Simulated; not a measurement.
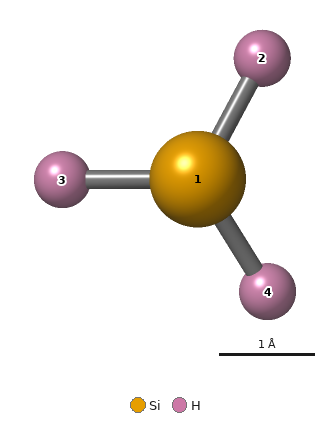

Fig. 1: The structure as given in the input (ball-and-stick view, seen on its broad side; atoms are numbered from 1 in the order of the input). Bond lengths as drawn: H–Si 1.49 Å.

Single-point calculation, with input and output: SiH3

SiH3, multiplicity 2, computed with HF/def2-TZVP, UHF.

The geometry was optimised with wB97X-V/def2-SVP.

**Input**
```yaml
crystal:
  periodic: [false, false, false]
  atoms:
    - {symbol: Si, position_ang: [-0.940381, 0.604920, -0.262649]}
    - {symbol: H, position_ang: [-2.103077, -0.277703, -0.574571]}
    - {symbol: H, position_ang: [-0.446245, 1.295659, -1.490371]}
    - {symbol: H, position_ang: [-1.285798, 1.589424, 0.804890]}
basis:
  gaussian:
    orbitals: def2-TZVP
magnetization:
  spin_polarized: true
  initial_magnetization: 1
hamiltonian:
  xc: hf
```

Hardware: 1 thread of Arm Neoverse V2, 128 GiB of memory available, shared host.

Launched with:
```bash
dft run in.yaml --threads 1 --pin off --max-ram 3480MiB --events-out events.jsonl --progress --plain --runs-dir runs
```

**Log**
```
Functional definition: HF
  name "HF"
  exchange = exact_x
  correlation = 0
440 factors; their error is unknown
mean field evaluation 1: about -7907.7319 eV, gradient 7.1e0 eV
mean field evaluation 2: about -7908.3542 eV, gradient 2.5e0 eV
mean field evaluation 4: about -7908.4713 eV, gradient 2.5e-1 eV
mean field evaluation 8: about -7908.6244 eV, gradient 4.6e-4 eV
mean field -7908.62440913 eV, -290.6365863774 hartree, gradient 2.1e-5 eV, S^2 0.754805; 0 other end points of the search recorded, 0 dependent functions left out
reference -7908.62440913 eV, -290.6365863774 hartree; 9, 8 occupied and 46, 47 virtual orbitals, 440 factors
Total energy: -7908.62440913 eV, -290.6365863774 hartree
```

**Key numbers**

- outcome: converged
- total energy: −290.636586 hartree
- basis functions: 55
- ⟨S²⟩: 0.755
- SCF solution under orbital rotations: stable
- peak memory: 0.084 GiB

Time and hardware: the run behind this (4 atoms in its input) took 0.18 s on one thread of Arm Neoverse V2. The machine was shared with other jobs. The program was a development build.
